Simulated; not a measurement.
# Si19O15 (interface cell): what the fields show

Si19O15 (interface cell), 68 atoms, a = 7.68 Å, b = 7.68 Å, c = 19.87 Å, α = 101.81°, β = 89.90°, γ = 90.00°.

Level of theory: DFT PBE, scalar-relativistic, plane waves, PAW.

Core electrons are frozen (PAW), and the valence fields are smoothed inside the atomic spheres.

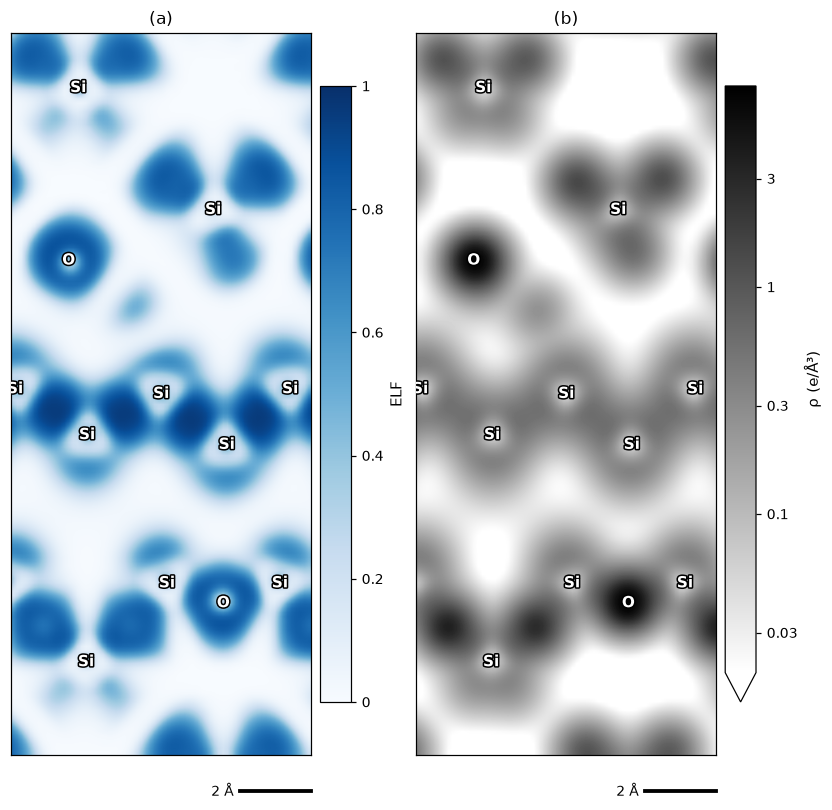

Figure 1. (a) electron localisation function; (b) valence charge density (pseudo) on the (100) plane of the calculation cell.

What do the fields say about this system?

Answer.
- The section cuts through Si and O sites.
- Atoms just off the plane (O, 0.5 Å away) can leave unmarked features too.
- Si–Si (2.32 Å): ρ at the midpoint is about 0.6 e/Å³; the ELF peaks at about 0.95 between the atoms; a shared electron pair.
- Si–O (1.67 Å): the density is about 1.1 e/Å³ at the midpoint; the ELF peaks at about 0.85 between the atoms; a polar covalent bond.
- Si–Si (2.36 Å): ρ at the midpoint is about 0.57 e/Å³; the ELF peaks at about 0.95 between the atoms (localised, covalent bonding).
- Si–Si (2.38 Å): ρ at the midpoint is about 0.54 e/Å³; the ELF peaks at about 0.95 between the atoms, as expected for a shared electron pair.
- The density dies away to nearly zero in the voids.
- The ELF also peaks beside O, away from the bonds: lone-pair regions.

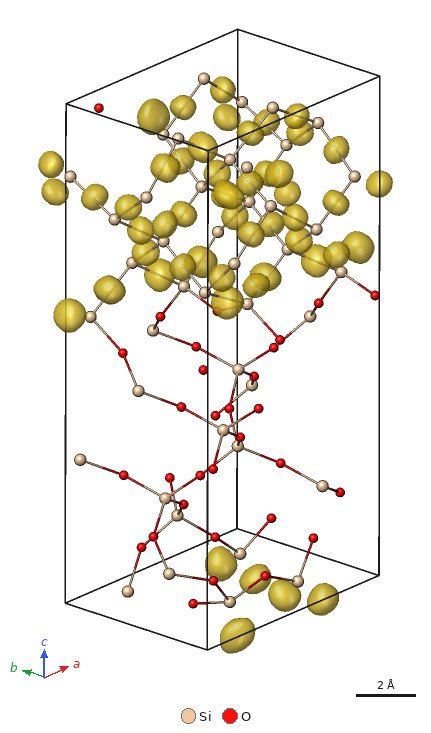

Figure 2. Isosurface of the electron localisation function at 0.9 (yellow), seen at an oblique angle. Only the valence region is drawn (cores and ρ < 0.01 e/Å³ removed). Sticks mark near contacts.

Describe the localisation domains.

Answer. The surface consists of 46 regions between bonded Si–Si atoms (shared pairs), counted in one cell of 68 atoms. Regions shared between cells count once. Profiles from the grid: Si–O (1.61 Å): the ELF peaks at about 0.85 between the atoms, as expected for a shared but strongly polarised pair. Si–Si (2.31 Å): the ELF peaks at about 1 between the atoms; a covalent bond.

Does the calculation give a band gap?

Answer. It is gapped, with a Kohn–Sham gap of 1.1 eV on the k-point mesh (the band edges may lie off the mesh, which would make the gap smaller).

Timing: the PBE single point behind this (68 atoms in its input) took 46 min on 8 threads of Intel Xeon Platinum 8259CL (Skylake/Cascade Lake), with a peak memory of 8.6 GiB. Launch command: `dft run input.yaml --threads 8 --pin off --max-ram 32768MiB --backend cpu --events-out ev --progress --plain --runs-dir out`. The host was shared with other jobs. The program was a development build.
